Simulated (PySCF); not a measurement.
C3H5FO: geometry relaxation

- system: C3H5FO (epifluorohydrin)
- method: PBE0-D3(BJ)/def2-SVP geometry optimisation, gas phase (PySCF 2.14.0)

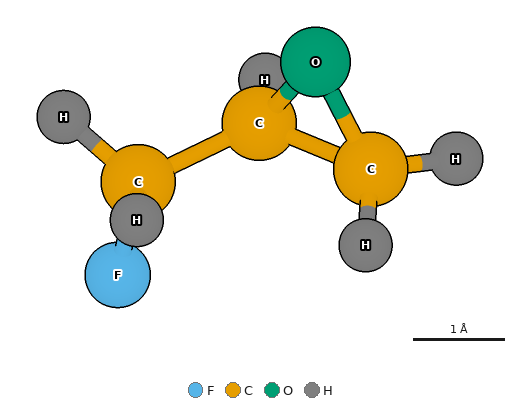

Figure 1. The input geometry (ball-and-stick view, seen at a tilt).

Input file:
```
{"job": {"xc": "PBE0", "basis": "def2-SVP", "d3": "d3bj", "grid": 1, "kind": "geom"}, "charge": 0, "multiplicity": 1}
F      1.808444    -0.938247    -0.549859
C      1.199180     0.243032    -0.204648
C     -0.079242    -0.042744     0.548779
C     -1.343188    -0.231749    -0.168570
O     -1.057996     0.948104     0.526452
H      0.994851     0.790472    -1.129810
H      1.909114     0.799817     0.415292
H      0.056590    -0.548230     1.502100
H     -1.357984    -0.150543    -1.249251
H     -2.112004    -0.860602     0.264459
```

The first line tells a small driver script what to run in PySCF; the rest is the geometry in Å.

Hardware: 1 CPU thread, shared host.

Command:
```bash
OMP_NUM_THREADS=1 python <driver script> task.json out
```

Output:
```
step   0  E = -291.80711672  max force = 0.014145
step   1  E = -291.80827752  max force = 0.002084
step   2  E = -291.80830667  max force = 0.000248
step   3  E = -291.80831452  max force = 0.000681
step   4  E = -291.80830653  max force = 0.000777
step   5  E = -291.80831262  max force = 0.000256
optimisation converged
```

Trajectory as extended XYZ (Å, eV, eV/Å), 6 frames, from step=0 to step=5:
```
10
Properties=species:S:1:pos:R:3:forces:R:3 step=0 energy=-7940.47610
F     1.8084   -0.9383   -0.5499   -0.0315  -0.1966   0.0648
C     1.1992    0.2430   -0.2046   -0.0918  -0.5134   0.0579
C    -0.0792   -0.0427    0.5488    0.3467  -0.1451  -0.6046
C    -1.3432   -0.2318   -0.1686    0.3616  -0.0703   0.1775
O    -1.0580    0.9481    0.5264   -0.1698   0.7274   0.1876
H     0.9949    0.7905   -1.1298   -0.1813   0.3479  -0.0872
H     1.9091    0.7998    0.4153    0.0568   0.3263   0.1478
H     0.0566   -0.5482    1.5021    0.0519  -0.2005   0.3710
H    -1.3580   -0.1505   -1.2492   -0.0009   0.0173  -0.5068
H    -2.1120   -0.8606    0.2645   -0.3417  -0.2929   0.1921
10
Properties=species:S:1:pos:R:3:forces:R:3 step=1 energy=-7940.50768
F     1.8447   -0.9309   -0.5221    0.0028   0.0213  -0.0074
C     1.2027    0.2348   -0.1951    0.0069   0.0927  -0.0091
C    -0.0729   -0.0698    0.5351    0.0145  -0.0377   0.1071
C    -1.3357   -0.2338   -0.1811   -0.0646  -0.0298  -0.0480
O    -1.0416    0.9519    0.5231    0.0197   0.0304  -0.0026
H     0.9721    0.8107   -1.1092    0.0150  -0.0523   0.0131
H     1.8735    0.8467    0.4351   -0.0295  -0.0413  -0.0165
H     0.0521   -0.5851    1.5003   -0.0014   0.0099  -0.0559
H    -1.3522   -0.1478   -1.2768    0.0081  -0.0086   0.0363
H    -2.1251   -0.8621    0.2526    0.0286   0.0153  -0.0172
10
Properties=species:S:1:pos:R:3:forces:R:3 step=2 energy=-7940.50848
F     1.8649   -0.9093   -0.5067    0.0012   0.0071   0.0004
C     1.2004    0.2465   -0.1887    0.0060   0.0022   0.0046
C    -0.0749   -0.0762    0.5351   -0.0024   0.0127  -0.0018
C    -1.3342   -0.2423   -0.1886   -0.0071  -0.0005   0.0014
O    -1.0478    0.9419    0.5234    0.0014  -0.0123   0.0002
H     0.9689    0.8109   -1.1080   -0.0013  -0.0072  -0.0024
H     1.8559    0.8692    0.4448   -0.0083  -0.0024  -0.0014
H     0.0506   -0.5979    1.4949    0.0009  -0.0022  -0.0014
H    -1.3447   -0.1524   -1.2831    0.0041   0.0006   0.0070
H    -2.1218   -0.8756    0.2387    0.0054   0.0020  -0.0066
10
Properties=species:S:1:pos:R:3:forces:R:3 step=3 energy=-7940.50869
F     1.9018   -0.8675   -0.4705   -0.0045  -0.0084   0.0044
C     1.1976    0.2696   -0.1721    0.0076  -0.0326   0.0050
C    -0.0803   -0.0853    0.5319   -0.0031   0.0239  -0.0350
C    -1.3292   -0.2634   -0.2074    0.0218   0.0180   0.0241
O    -1.0675    0.9187    0.5187   -0.0093  -0.0268  -0.0029
H     0.9682    0.8194   -1.1000   -0.0091   0.0174  -0.0103
H     1.8221    0.9139    0.4698    0.0023   0.0175   0.0067
H     0.0443   -0.6152    1.4866    0.0011  -0.0046   0.0204
H    -1.3282   -0.1645   -1.3005    0.0016   0.0065  -0.0128
H    -2.1119   -0.9110    0.2056   -0.0084  -0.0111   0.0004
10
Properties=species:S:1:pos:R:3:forces:R:3 step=4 energy=-7940.50847
F     1.9349   -0.8196   -0.4317    0.0001  -0.0148   0.0021
C     1.1934    0.2981   -0.1516    0.0016  -0.0382   0.0029
C    -0.0867   -0.0921    0.5291   -0.0008   0.0195  -0.0400
C    -1.3201   -0.2914   -0.2305    0.0257   0.0188   0.0237
O    -1.0950    0.8897    0.5092   -0.0142  -0.0146  -0.0004
H     0.9674    0.8378   -1.0862   -0.0101   0.0208  -0.0070
H     1.7856    0.9620    0.5006    0.0083   0.0190   0.0083
H     0.0365   -0.6276    1.4809   -0.0005  -0.0032   0.0223
H    -1.3043   -0.1830   -1.3225    0.0004   0.0057  -0.0152
H    -2.0948   -0.9594    0.1648   -0.0106  -0.0129   0.0034
10
Properties=species:S:1:pos:R:3:forces:R:3 step=5 energy=-7940.50864
F     1.9291   -0.8255   -0.4331   -0.0018  -0.0024   0.0014
C     1.1942    0.2960   -0.1507   -0.0008  -0.0132  -0.0002
C    -0.0874   -0.0893    0.5297    0.0002   0.0026  -0.0131
C    -1.3194   -0.2903   -0.2313    0.0101   0.0048   0.0077
O    -1.0964    0.8917    0.5069   -0.0057  -0.0016   0.0000
H     0.9691    0.8394   -1.0839   -0.0025   0.0079  -0.0015
H     1.7904    0.9567    0.5018    0.0052   0.0061   0.0028
H     0.0337   -0.6226    1.4835   -0.0009  -0.0007   0.0073
H    -1.3020   -0.1826   -1.3237    0.0006   0.0014  -0.0059
H    -2.0943   -0.9590    0.1629   -0.0045  -0.0048   0.0016
```

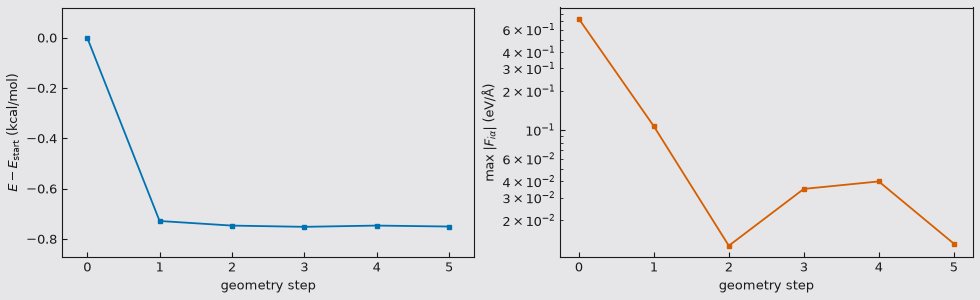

Figure 2. Progress of the relaxation, step by step (steps are counted from 0).

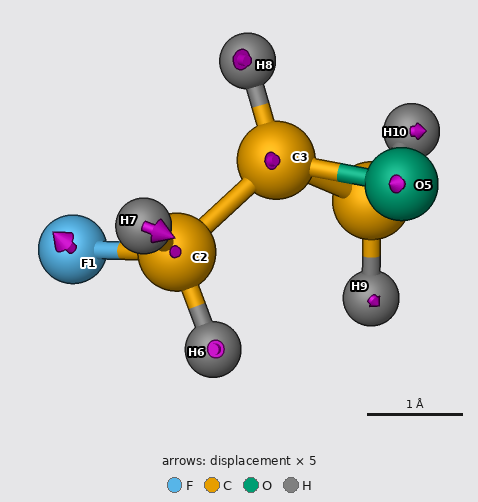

Figure 3. The starting structure with the displacements as pink arrows, magnified 5 times (ball-and-stick view, seen at a tilt). The two geometries are laid on each other by the best rigid fit. The largest move after the best rigid fit is that of H7, 0.077 Å. By element the largest moves are H 0.077 Å, F 0.068 Å, O 0.041 Å, C 0.038 Å. Among the contacts that change: C3–O5 1.393 → 1.407 Å, C4–H10 1.084 → 1.097 Å, C4–O5 1.399 → 1.411 Å, C2–C3 1.511 → 1.501 Å. Among the angles that change: F1–C2–H6 107.5° → 109.8°. The energy falls by 0.75 kcal/mol in 5 geometry steps. Largest force component: 0.73 eV/Å at the start, 0.013 eV/Å at the end. (Atoms are counted from 1 in the order of the input.)

Key numbers:

```json
{"quantity": "outcome", "value": "converged"}
{"quantity": "total energy", "value": "−291.808313 hartree"}
{"quantity": "dipole moment", "value": "0.55 D"}
{"quantity": "point group", "value": "C1"}
{"quantity": "wall time", "value": "13 s"}
{"quantity": "peak memory", "value": "0.39 GiB"}
```

Hardware used: one thread of Arm Neoverse V2. The machine was shared with other jobs.
